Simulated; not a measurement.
```sh
dft run in.yaml --threads 5 --pin off --events-out ev --progress --plain --max-ram 66560MiB --backend cpu
```

```yaml
crystal:
  periodic: [false, false, false]
  atoms:
    - {symbol: Al, position_ang: [0.113426, -1.859894, -1.134864]}
    - {symbol: O, position_ang: [0.734784, -1.570594, 0.426198]}
    - {symbol: H, position_ang: [0.698464, -0.715059, 0.850049]}
    - {symbol: C, position_ang: [0.309248, -3.676682, -1.801404]}
    - {symbol: C, position_ang: [-0.745798, -0.412741, -2.126831]}
    - {symbol: H, position_ang: [-0.649104, -4.085559, -2.137361]}
    - {symbol: H, position_ang: [0.716793, -4.347558, -1.041915]}
    - {symbol: H, position_ang: [0.978499, -3.707876, -2.667878]}
    - {symbol: H, position_ang: [-0.764654, -0.608612, -3.202602]}
    - {symbol: H, position_ang: [-0.254123, 0.551656, -1.969487]}
    - {symbol: H, position_ang: [-1.787093, -0.291552, -1.807320]}
basis:
  gaussian: {orbitals: def2-TZVPP}
hamiltonian: {xc: {name: PBE-QIDH}}
```

Describe the molecule in this file.

Formula C2H7AlO. The point group is C1. Coordination: 1 Al trigonal planar; 1 O bent; 2 C tetrahedral.

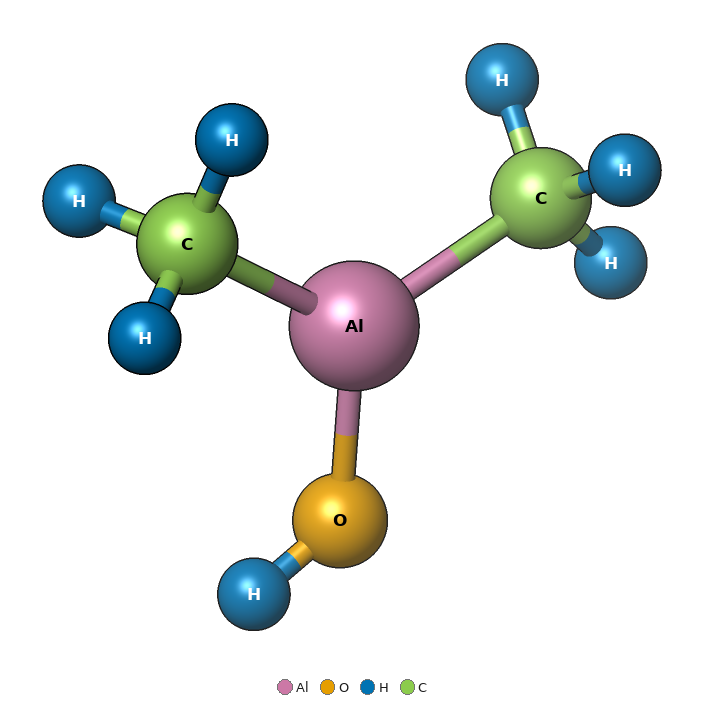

Cost: a run of the calculation behind this (11 atoms in its input) needed 6 s of wall time on 5 threads of AMD EPYC 7R13. The host was shared, and the program was a development build.
